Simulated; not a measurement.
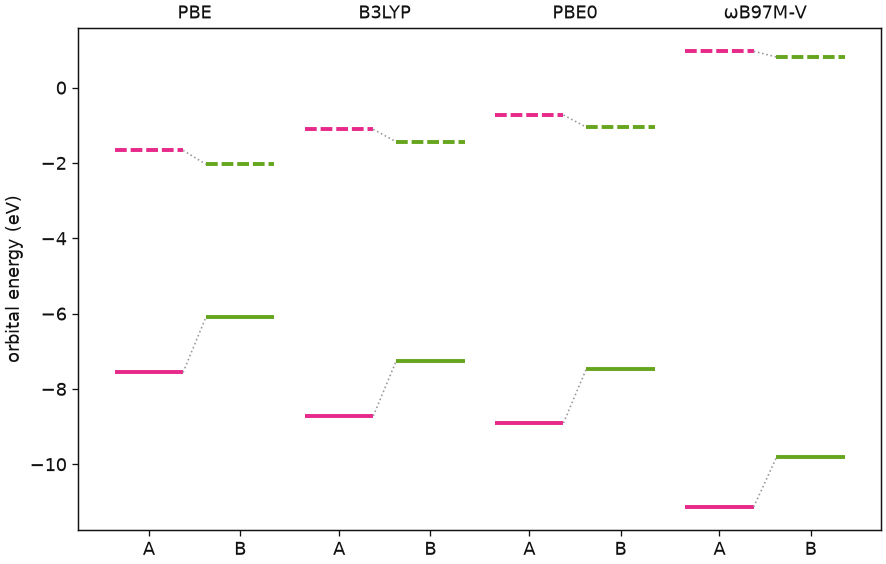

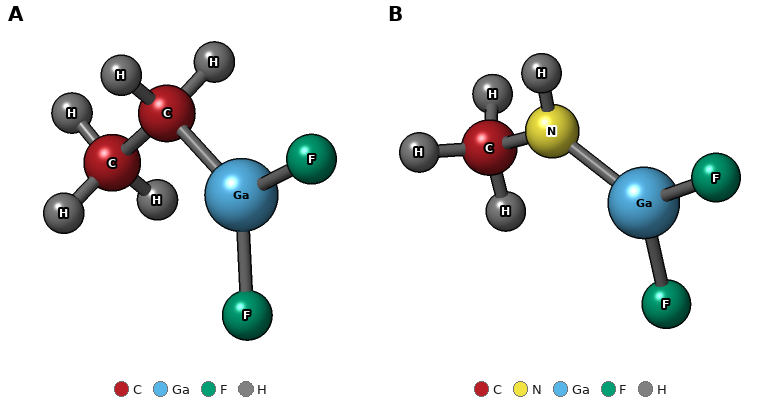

One change: A, C₂H₅F₂Ga (SMILES C[CH2][Ga]([F])[F]), becomes B, CH₄F₂GaN (SMILES C[NH][Ga]([F])[F]). C₂H₅ on Ga is replaced by CH₄N (bound through N). HOMO (solid) and LUMO (dashed) computed in def2-TZVPP at PBE0-D4/def2-TZVP geometries, both minima by their frequencies, gas phase. Empty levels above zero depend strongly on the basis.

Question: What does the change do to HOMO and LUMO?

Answer: PBE: the HOMO rises by 1.46 eV, the LUMO falls by 0.37 eV, and the separation goes from 5.89 to 4.06 eV. B3LYP: the HOMO rises by 1.45 eV, the LUMO falls by 0.33 eV, and the separation goes from 7.61 to 5.83 eV. PBE0: the HOMO rises by 1.44 eV, the LUMO falls by 0.32 eV, and the separation goes from 8.18 to 6.42 eV. ωB97M-V: the HOMO rises by 1.32 eV, the LUMO falls by 0.15 eV, and the separation goes from 12.10 to 10.63 eV.

Question: Do the functionals agree on the effect?

Answer: They agree on the direction for both levels; the HOMO shift lies between 1.32 and 1.46 eV and the LUMO shift between −0.37 and −0.15 eV, while the separations themselves differ by up to 6.6 eV between functionals.

Note: one conformer of each flexible molecule.
